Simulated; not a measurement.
System: Sc$_{2}$As$_{3}$Rh.

```
Sc As Rh
1.0
     4.39673    0.00000    0.00000
    -2.19837    3.80768    0.00000
     0.00000    0.00000    6.29623
Sc As Rh
2 3 1
Direct
  0.66667 0.33333 0.76095
  0.66667 0.33333 0.26132
  0.33333 0.66667 0.01203
  0.33333 0.66667 0.48892
  0.00000 0.00000 0.53403
  0.00000 0.00000 0.94275
```

Space group P3m1; a cell that goes back to a database of computed crystals (as listed there, or changed since), not necessarily the ambient phase; started from the Y2Ga3Cu-156 prototype, which need not be the ambient phase; computed without spin polarisation.

Theory: DFT, r2SCAN+rVV10, plane waves, PAW.

### What can the converged valence pseudo-density and electron localisation function tell about the bonding?

As–Rh (2.57 Å): ρ is about 0.44 e/Å³ halfway; the ELF is about 0.35 at the midpoint and 0.20 at its lowest between the atoms.
Sc–Rh (2.78 Å): ρ is about 0.29 e/Å³ halfway; the ELF is about 0.35 at the midpoint.
Sc–As (2.91 Å): the density is about 0.2 e/Å³ at the midpoint, with its minimum of 0.18 e/Å³ about 1.3 Å from Sc; the ELF is about 0.30 at the midpoint.
Sc–As (2.98 Å): the density is about 0.18 e/Å³ at the midpoint, with its minimum of 0.15 e/Å³ about 1.3 Å from Sc; the ELF is about 0.35 at the midpoint.

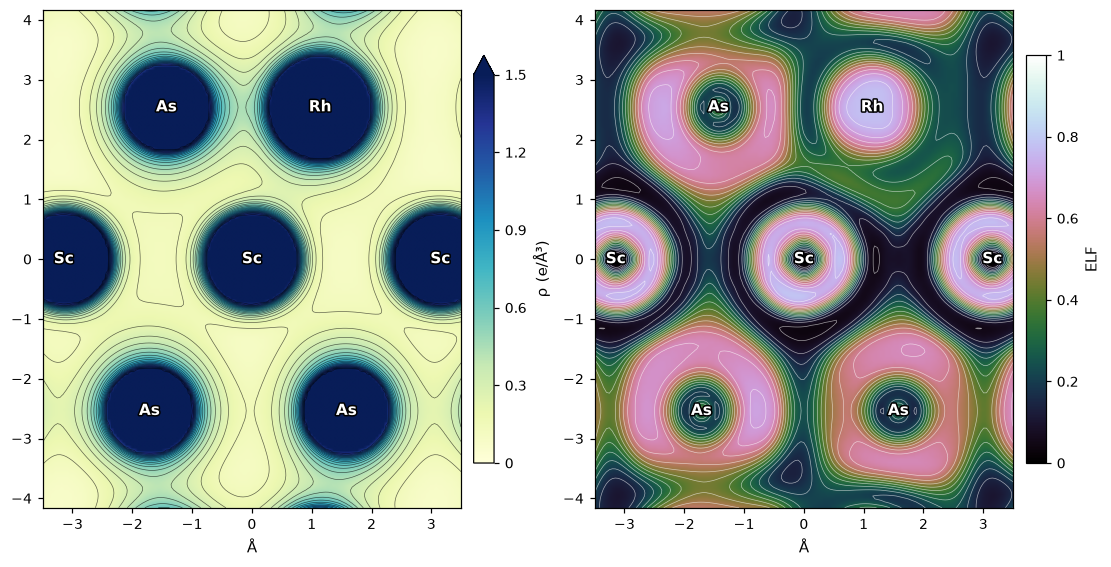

Computed valence pseudo-density and electron localisation function on the (110) plane of the conventional cell, in this order. 

In a PAW calculation such maps are meaningful between the atoms, not at the nuclei.

Cost: the r2SCAN+rVV10 relaxation behind this (6 atoms in its input) took 3 min (wall time) on 2 threads of Arm Neoverse V2, with a peak memory of 0.74 GiB. Launch command: `dft run input.yaml --threads 2 --pin off --max-ram 2211MiB --backend cpu --events-out ev --progress --plain --runs-dir out`. The host was shared, so the time is rough. The program was a development build.
